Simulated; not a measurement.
**Run report: H$_{3}$TeO (charge +1), nudged elastic band**

The run: nudged elastic band of H$_{3}$TeO, charge +1. Method and program: RKS PBE-D4/def2-SVP.

It belongs to a series of runs on one base structure; here: band between the two ends. Figures and captions count atoms from 1; the log counts them from 0 in places.

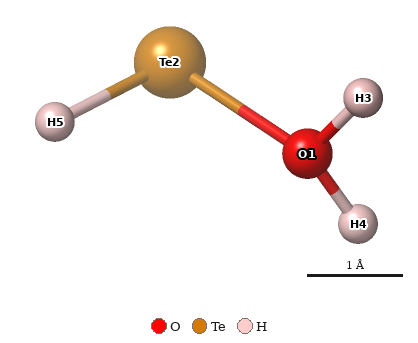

Fig. 1: The structure as given in the input (ball-and-stick view, seen at a tilt; atoms are numbered from 1 in the order of the input). Bond lengths as drawn: H–O 0.99 Å, H–Te 1.68 Å and O–Te 2.18 Å.

Summary:

| quantity | value |
| --- | --- |
| outcome | converged |
| highest image above the start | 0.148 eV |
| highest image above the end | 0.135 eV |
| hardware | 1 thread of Intel Xeon @ 2.50GHz (Skylake/Cascade Lake), 189 GiB of memory available, shared host |
| wall time | 4.1 min |
| peak memory | 0.11 GiB |

Whether the highest image is a saddle point, and of what order, was not checked.

Input:
```yaml
crystal:
  periodic: [false, false, false]
  atoms:
    - { symbol: O, position_ang: [-0.391476, -0.583738, 0.064283] }
    - { symbol: Te, position_ang: [1.244404, 0.856171, 0.126973] }
    - { symbol: H, position_ang: [-0.767166, -0.879406, 0.925583] }
    - { symbol: H, position_ang: [-0.286333, -1.362247, -0.530086] }
    - { symbol: H, position_ang: [0.200571, 1.969219, -0.586753] }
total_charge: 1
basis:
  gaussian: { orbitals: def2-SVP }
hamiltonian:
  xc: pbe
  dispersion: d4
neb:
  order_check: false
  images: 9
  f_tol: 0.05
  max_iterations: 60
  final_atoms:
    - { symbol: O, position_ang: [-0.52204199, -0.63147009, 0.03702133] }
    - { symbol: Te, position_ang: [-0.23355285, 1.43819081, -0.55413615] }
    - { symbol: H, position_ang: [-0.54602574, -0.85720082, 0.99489176] }
    - { symbol: H, position_ang: [-0.06298925, -1.34182434, -0.46668927] }
    - { symbol: H, position_ang: [1.36460982, 1.39230345, -0.01108767] }
  initial_path:
    images:
      - { positions_ang: [[-0.391476, -0.583738, 0.064283], [1.244404, 0.856171, 0.126973], [-0.767166, -0.879406, 0.925583], [-0.286333, -1.362247, -0.530086], [0.200571, 1.969219, -0.586753]] }
      - { positions_ang: [[-0.38064798, -0.60230197, 0.01991097], [1.23940457, 0.84369487, 0.01241363], [-0.81527935, -0.78992942, 0.8422062], [-0.23158679, -1.40581811, -0.4200924], [0.18810955, 1.95435362, -0.4544384]] }
      - { positions_ang: [[-0.36981997, -0.62086593, -0.02446107], [1.23440515, 0.83121874, -0.10214574], [-0.86339269, -0.70045283, 0.75882941], [-0.17684059, -1.44938922, -0.3100988], [0.1756481, 1.93948825, -0.3221238]] }
      - { positions_ang: [[-0.35899195, -0.6394299, -0.0688331], [1.22940572, 0.81874261, -0.21670511], [-0.91150604, -0.61097625, 0.67545261], [-0.12209438, -1.49296033, -0.20010521], [0.16318665, 1.92462287, -0.18980919]] }
      - { positions_ang: [[-0.34816393, -0.65799386, -0.11320513], [1.22440629, 0.80626648, -0.33126448], [-0.95961939, -0.52149967, 0.59207581], [-0.06734817, -1.53653144, -0.09011161], [0.1507252, 1.90975749, -0.05749459]] }
      - { positions_ang: [[-0.33733591, -0.67655783, -0.15757716], [1.21940686, 0.79379036, -0.44582386], [-1.00773273, -0.43202309, 0.50869902], [-0.01260196, -1.58010256, 0.01988199], [0.13826375, 1.89489212, 0.07482001]] }
      - { positions_ang: [[-0.37427713, -0.66754028, -0.11865746], [0.92881492, 0.92267045, -0.46748631], [-0.91539133, -0.51705863, 0.60593756], [-0.02267942, -1.53244691, -0.07743226], [0.38353296, 1.79437438, 0.05763848]] }
      - { positions_ang: [[-0.41121834, -0.65852273, -0.07973777], [0.63822298, 1.05155054, -0.48914877], [-0.82304994, -0.60209418, 0.70317611], [-0.03275688, -1.48479127, -0.17474651], [0.62880218, 1.69385665, 0.04045694]] }
      - { positions_ang: [[-0.44815956, -0.64950519, -0.04081807], [0.34763104, 1.18043063, -0.51081123], [-0.73070854, -0.68712973, 0.80041466], [-0.04283433, -1.43713563, -0.27206077], [0.87407139, 1.59333892, 0.0232754]] }
      - { positions_ang: [[-0.48510078, -0.64048764, -0.00189837], [0.0570391, 1.30931072, -0.53247369], [-0.63836714, -0.77216528, 0.89765321], [-0.05291179, -1.38947999, -0.36937502], [1.11934061, 1.49282119, 0.00609387]] }
      - { positions_ang: [[-0.52204199, -0.63147009, 0.03702133], [-0.23355285, 1.43819081, -0.55413615], [-0.54602574, -0.85720082, 0.99489176], [-0.06298925, -1.34182434, -0.46668927], [1.36460982, 1.39230345, -0.01108767]] }
```

Launched with:
```bash
dft run input.yaml --threads 1 --pin off --max-ram 2048MiB --backend cpu --events-out ev --progress --plain --runs-dir out
```

Output:
```
Engine: dft, x86_64-unknown-linux-gnu
Functional definition: PBE
  parameter kappa = 0.804
  parameter beta = 0.06672455060314922
  exchange = pbe_x(kappa = kappa, mu = beta*pi^2/3)
  correlation = pbe_c(beta = beta)
637 factors; their error is unknown
mean field evaluation 1: about -9362.9345 eV, gradient 8.6e1 eV
mean field evaluation 2: about -9256.3768 eV, gradient 1.9e2 eV
mean field evaluation 4: about -9375.8370 eV, gradient 1.2e1 eV
mean field evaluation 8: about -9376.3711 eV, gradient 1.7e-1 eV
mean field evaluation 16: about -9376.3615 eV, gradient 7.9e-5 eV
mean field -9376.36151520 eV, -344.5749301574 hartree, gradient 7.9e-5 eV, S^2 0.000000; 0 other end points of the search recorded, 0 dependent functions left out
the calculation of the forces begins
reference -9376.36154099 eV, -344.5749311053 hartree; 17, 17 occupied and 38, 38 virtual orbitals, 637 factors
637 factors; their error is unknown
mean field evaluation 32: about -9376.3479 eV, gradient 2.5e-5 eV
mean field -9376.34785538 eV, -344.5744281683 hartree, gradient 2.5e-5 eV, S^2 0.000000; 0 other end points of the search recorded, 0 dependent functions left out
[... from here on the field's lines of each further geometry are left out, up to the last ...]
NEB iter   1: max|band force component| = 8.622e1 eV/Å  barrier→ = 28.2568 eV  barrier← = 28.2434 eV  Δτ_max = 0.1964 Å  (279 SCF iters)
NEB iter   2: max|band force component| = 3.690e1 eV/Å  barrier→ = 10.9169 eV  barrier← = 10.9036 eV  Δτ_max = 0.2000 Å  (265 SCF iters)
NEB iter   3: max|band force component| = 2.288e1 eV/Å  barrier→ = 4.8777 eV  barrier← = 4.8643 eV  Δτ_max = 0.1874 Å  (262 SCF iters)
NEB iter   4: max|band force component| = 1.143e1 eV/Å  barrier→ = 1.8673 eV  barrier← = 1.8539 eV  Δτ_max = 0.1972 Å  (248 SCF iters)
NEB iter   5: max|band force component| = 5.968e0 eV/Å  barrier→ = 0.7909 eV  barrier← = 0.7776 eV  Δτ_max = 0.1962 Å  (251 SCF iters)
NEB iter   6: max|band force component| = 2.729e0 eV/Å  barrier→ = 0.3401 eV  barrier← = 0.3267 eV  Δτ_max = 0.1965 Å  (255 SCF iters)
NEB iter   7: max|band force component| = 1.959e0 eV/Å  barrier→ = 0.2720 eV  barrier← = 0.2586 eV  Δτ_max = 0.1987 Å  (240 SCF iters)
NEB iter   8: max|band force component| = 1.080e0 eV/Å  barrier→ = 0.2028 eV  barrier← = 0.1894 eV  Δτ_max = 0.1047 Å  (253 SCF iters)
NEB iter   9: max|band force component| = 7.312e-1 eV/Å  barrier→ = 0.1630 eV  barrier← = 0.1496 eV  Δτ_max = 0.1513 Å  (234 SCF iters)
NEB iter  10: max|band force component| = 3.005e-1 eV/Å  barrier→ = 0.1493 eV  barrier← = 0.1359 eV  CI = image 5  Δτ_max = 0.0929 Å  (227 SCF iters)
NEB iter  11: max|band force component| = 1.628e-1 eV/Å  barrier→ = 0.1496 eV  barrier← = 0.1362 eV  CI = image 5  Δτ_max = 0.0198 Å  (233 SCF iters)
NEB iter  12: max|band force component| = 1.081e-1 eV/Å  barrier→ = 0.1487 eV  barrier← = 0.1353 eV  CI = image 5  Δτ_max = 0.0123 Å  (206 SCF iters)
NEB iter  13: max|band force component| = 6.974e-2 eV/Å  barrier→ = 0.1486 eV  barrier← = 0.1352 eV  CI = image 5  Δτ_max = 0.0042 Å  (196 SCF iters)
the calculation of the forces begins
reference -9376.33358889 eV, -344.5739038844 hartree; 17, 17 occupied and 38, 38 virtual orbitals, 637 factors
637 factors; their error is unknown
mean field -9376.21282713 eV, -344.5694659719 hartree, gradient 1.8e-5 eV, S^2 0.000000; 1 other end points of the search recorded, 0 dependent functions left out
the calculation of the forces begins
reference -9376.21285348 eV, -344.5694669401 hartree; 17, 17 occupied and 38, 38 virtual orbitals, 637 factors
NEB iter  14: max|band force component| = 2.928e-2 eV/Å  barrier→ = 0.1485 eV  barrier← = 0.1351 eV  CI = image 5  Δτ_max = 0.0000 Å  (419 SCF iters)
```

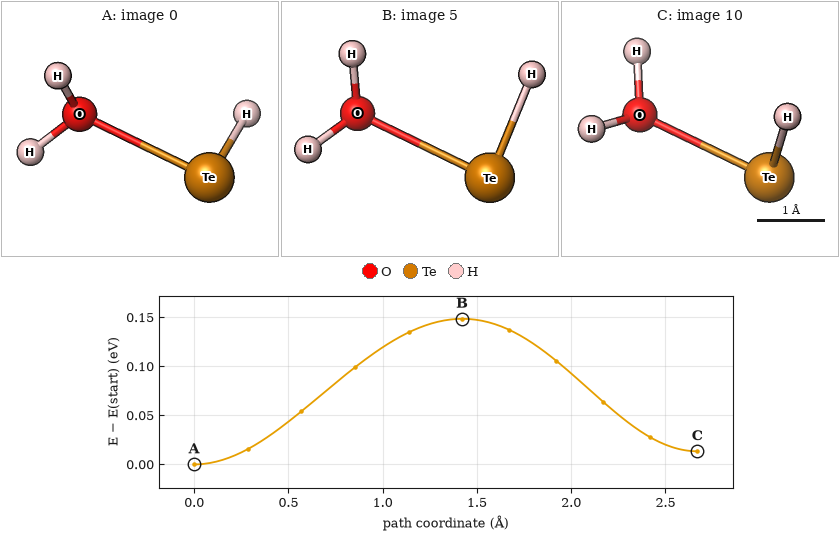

Fig. 2: Images of the last band (counted from 0; ball-and-stick, seen on its broad side) above the energy along the path; the line is a cubic interpolation that uses the forces. The highest image is number 5, 0.149 eV above the start and 0.135 eV above the end (the climbing image); the end lies 0.013 eV above the start. The path is 2.67 Å long. The band converged in 14 iterations.

```
Total energy: -9376.26242601 eV, -344.5712886970 hartree
Atom 0 at    -0.362295    -0.707477    -0.178243 Å, force     0.007279     0.009779    -0.010134 eV/Å
Atom 1 at     1.220690     0.811020    -0.526981 Å, force    -0.002807    -0.005527     0.000329 eV/Å
Atom 2 at    -1.013379    -0.462720     0.521341 Å, force     0.002326    -0.007373     0.003272 eV/Å
Atom 3 at    -0.000635    -1.590545     0.073102 Å, force    -0.005423     0.001453     0.005944 eV/Å
Atom 4 at     0.155619     1.949721     0.110782 Å, force    -0.001376     0.001667     0.000589 eV/Å
Dipole moment:    -0.540291    -0.526430     0.471398 e Å
this run last wrote the band of iteration 14 to [file]
```

The last band as extended XYZ (Å, eV, eV/Å):
```
5
Properties=species:S:1:pos:R:3:forces:R:3 image=0 energy=-9376.41092
O    -0.3915   -0.5837    0.0643   -0.0035  -0.0039  -0.0001
Te    1.2444    0.8562    0.1270    0.0020   0.0023   0.0000
H    -0.7672   -0.8794    0.9256    0.0000   0.0016   0.0017
H    -0.2863   -1.3622   -0.5301    0.0011   0.0005  -0.0018
H     0.2006    1.9692   -0.5868    0.0003  -0.0004   0.0002
5
Properties=species:S:1:pos:R:3:forces:R:3 image=1 energy=-9376.39535
O    -0.3840   -0.5988    0.0048   -0.0007   0.0053   0.0238
Te    1.2734    0.8263    0.0196   -0.0068   0.0078   0.0415
H    -0.8292   -0.7627    0.8681    0.0189  -0.0384   0.0283
H    -0.2214   -1.4636   -0.4391   -0.0218   0.0282  -0.0416
H     0.1612    1.9988   -0.4534    0.0104  -0.0030  -0.0518
5
Properties=species:S:1:pos:R:3:forces:R:3 image=2 energy=-9376.35683
O    -0.3824   -0.6166   -0.0579   -0.0011   0.0160   0.0310
Te    1.2910    0.8067   -0.0958   -0.0020   0.0051   0.0670
H    -0.8791   -0.6566    0.7923    0.0278  -0.0517   0.0513
H    -0.1601   -1.5400   -0.3237   -0.0313   0.0258  -0.0694
H     0.1306    2.0065   -0.3149    0.0067   0.0049  -0.0799
5
Properties=species:S:1:pos:R:3:forces:R:3 image=3 energy=-9376.31192
O    -0.3791   -0.6419   -0.1146   -0.0043   0.0188   0.0222
Te    1.2932    0.7975   -0.2237    0.0070   0.0016   0.0674
H    -0.9236   -0.5672    0.7041    0.0293  -0.0392   0.0559
H    -0.1047   -1.5866   -0.1934   -0.0289   0.0092  -0.0695
H     0.1142    1.9982   -0.1725   -0.0031   0.0095  -0.0759
5
Properties=species:S:1:pos:R:3:forces:R:3 image=4 energy=-9376.27633
O    -0.3721   -0.6736   -0.1577   -0.0060   0.0053   0.0135
Te    1.2740    0.7986   -0.3644    0.0146  -0.0056   0.0413
H    -0.9692   -0.5006    0.6085    0.0235  -0.0154   0.0343
H    -0.0530   -1.6023   -0.0572   -0.0187   0.0023  -0.0449
H     0.1204    1.9780   -0.0291   -0.0135   0.0133  -0.0442
5
Properties=species:S:1:pos:R:3:forces:R:3 image=5 energy=-9376.26240
O    -0.3623   -0.7075   -0.1782    0.0073   0.0098  -0.0101
Te    1.2207    0.8110   -0.5270   -0.0028  -0.0055   0.0003
H    -1.0134   -0.4627    0.5213    0.0023  -0.0074   0.0033
H    -0.0006   -1.5905    0.0731   -0.0054   0.0015   0.0059
H     0.1556    1.9497    0.1108   -0.0014   0.0017   0.0006
5
Properties=species:S:1:pos:R:3:forces:R:3 image=6 energy=-9376.27361
O    -0.4151   -0.7024   -0.1549    0.0016  -0.0149  -0.0036
Te    0.9618    0.8827   -0.8606   -0.0334   0.0153  -0.0217
H    -0.9215   -0.4908    0.6645   -0.0323   0.0138  -0.0316
H     0.0274   -1.5699   -0.0003    0.0300   0.0028   0.0329
H     0.3473    1.8804    0.3514    0.0341  -0.0170   0.0240
5
Properties=species:S:1:pos:R:3:forces:R:3 image=7 energy=-9376.30517
O    -0.4651   -0.6859   -0.1204    0.0124  -0.0332   0.0197
Te    0.5892    1.0223   -1.0294   -0.0645   0.0334  -0.0058
H    -0.8108   -0.5548    0.7939   -0.0662   0.0052  -0.0604
H     0.0322   -1.5373   -0.1329    0.0498   0.0341   0.0443
H     0.6546    1.7557    0.4888    0.0686  -0.0395   0.0023
5
Properties=species:S:1:pos:R:3:forces:R:3 image=8 energy=-9376.34717
O    -0.5103   -0.6565   -0.0621    0.0110  -0.0231   0.0047
Te    0.1779    1.2083   -0.9772   -0.0645   0.0371   0.0168
H    -0.6628   -0.6596    0.9113   -0.0924   0.0034  -0.0218
H    -0.0243   -1.4774   -0.3078    0.0742   0.0177   0.0276
H     1.0195    1.5852    0.4358    0.0717  -0.0351  -0.0273
5
Properties=species:S:1:pos:R:3:forces:R:3 image=9 energy=-9376.38325
O    -0.5201   -0.6426    0.0012    0.0070   0.0002  -0.0059
Te   -0.1041    1.3421   -0.7903   -0.0319   0.0162   0.0320
H    -0.5658   -0.7597    0.9779   -0.0612  -0.0081  -0.0026
H    -0.0564   -1.4116   -0.4028    0.0504   0.0091   0.0146
H     1.2463    1.4719    0.2140    0.0357  -0.0174  -0.0382
5
Properties=species:S:1:pos:R:3:forces:R:3 image=10 energy=-9376.39753
O    -0.5220   -0.6315    0.0370   -0.0036   0.0104  -0.0053
Te   -0.2336    1.4382   -0.5541   -0.0004  -0.0053   0.0018
H    -0.5460   -0.8572    0.9949    0.0004  -0.0011   0.0066
H    -0.0630   -1.3418   -0.4667    0.0033  -0.0044  -0.0031
H     1.3646    1.3923   -0.0111    0.0002   0.0004   0.0000
```
